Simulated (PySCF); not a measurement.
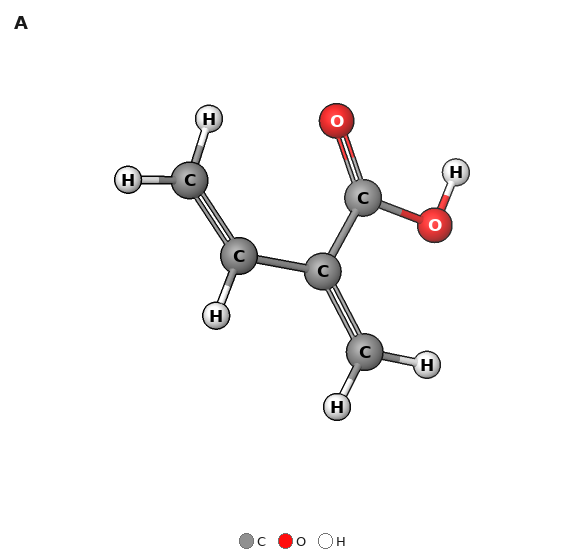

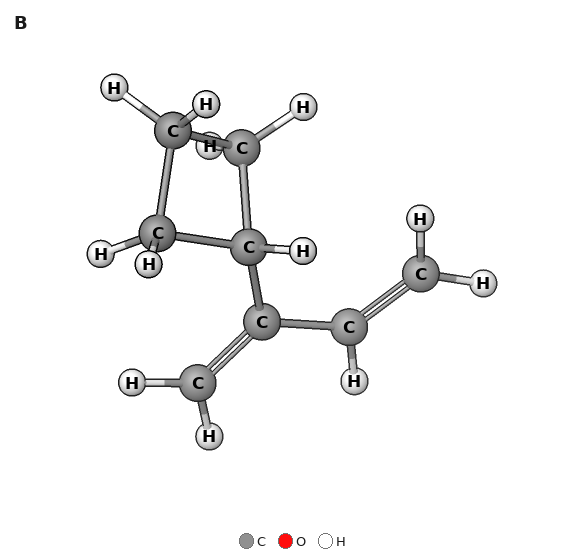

Two related species, optimised with PBE0-D3(BJ)/def2-SVP; properties computed with PySCF 2.14.0. Both: charge 0, singlet.

**What are A and B?**

A is C5H6O2 (C=CC(=C)C(=O)O), B is C8H12 (C=CC(=C)C1CCC1).

Compare them. With PBE0/pcSseg-1: dipole moment (D), HOMO–LUMO gap (eV), HOMO energy (Kohn–Sham orbital) (eV). With ωB97X-D/def2-SVPD: lowest vertical singlet excitation (eV), mean static polarisability (bohr³).

```tsv
quantity	A	B
dipole moment (D)	1.74	0.31
HOMO–LUMO gap (eV)	5.41	5.92
HOMO energy (Kohn–Sham orbital) (eV)	−7.12	−6.67
lowest vertical singlet excitation (eV)	5.01	5.80
mean static polarisability (bohr³)	71.2	96.4
```

Each is one conformer, and no frequency run is at hand to confirm it as a minimum.

Cost: 6 timed runs behind this (inputs of 13 to 20 atoms) took 15 s to 2.2 min of wall time each (median 65 s), on one thread (processor not recorded).
